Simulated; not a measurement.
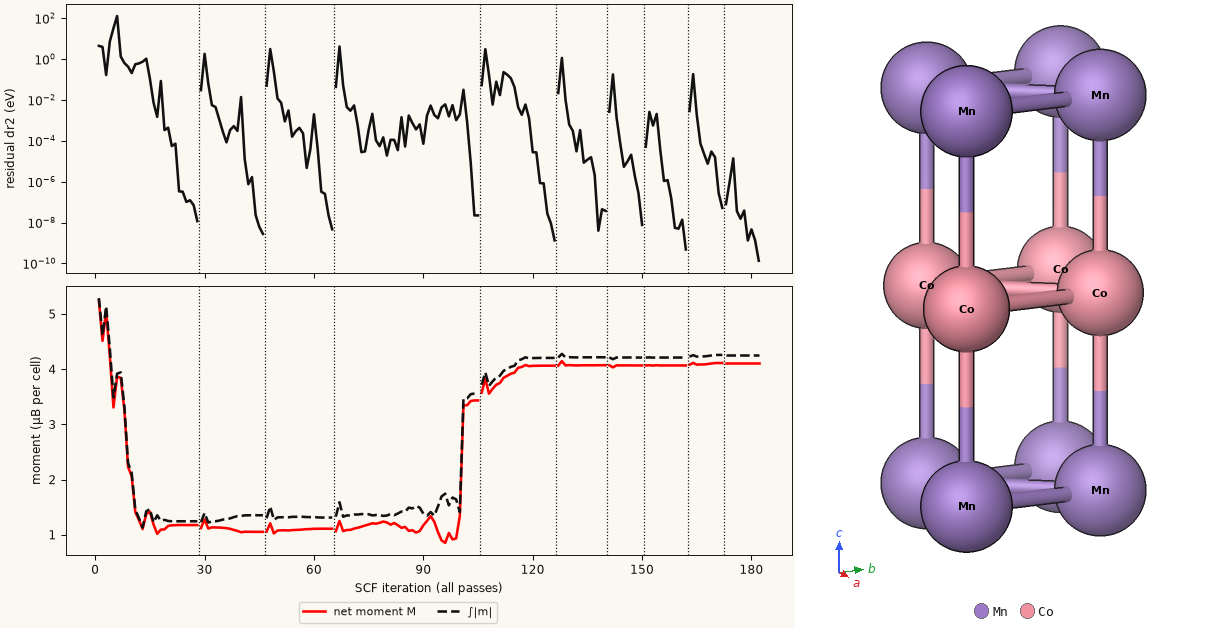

Beside the plot: the structure in its conventional cell.

Figure. SCF iterations of a calculation: density residual dr2, magnetic moments. The run: MnCo (P6/mmm, 2 atoms in the cell), by DFT PBE, scalar-relativistic, plane waves, PAW; cutoff 420 eV, 12×12×4 k-mesh, Gaussian smearing of 0.1 eV, collinear spins. Each stretch between dotted lines is the SCF of one geometry step of a relaxation. dr2 is the charge part; the magnetisation has a residual of its own. Passes 8 and 10 re-solve the same geometry on a plane-wave basis chosen afresh for the new cell.

The run converged; it took 182 iterations in all. There are 10 passes, of 28, 18, 19, 40, 21, 14, 10, 12, 10 and 10 iterations. In pass 4 (steps counted along the axis), the residual falls unevenly and jumps up by a factor of two or more 12 times on the way down, most sharply at step 67 (by a factor of about 90). After iteration 98 the program gave up density mixing and went on by direct minimisation of the free energy. The program keeps the magnetisation out of the quasi-Newton mixer until iteration 3 and then restarts the mixer with it. The state reached needn't be the lowest one. The relaxation met its thresholds. The residual starts near 4 and ends near 10⁻¹⁰ eV. The net moment goes from 5.2 to 4.1 μB per cell, with excursions between 0.9 and 5.2 on the way. ∫|m| ends at 4.3 μB.

Time and hardware: the PBE cell relaxation behind this (2 atoms in its input) took 90 s of wall time on one thread of Intel Xeon at 2.7 GHz, with a peak memory of 0.49 GiB. Launch command: `dft run input.yaml --threads 1 --pin off --max-ram 2560MiB --backend cpu --events-out ev --progress --plain --runs-dir out`. The host was shared, so the time is rough. The program was a development build.
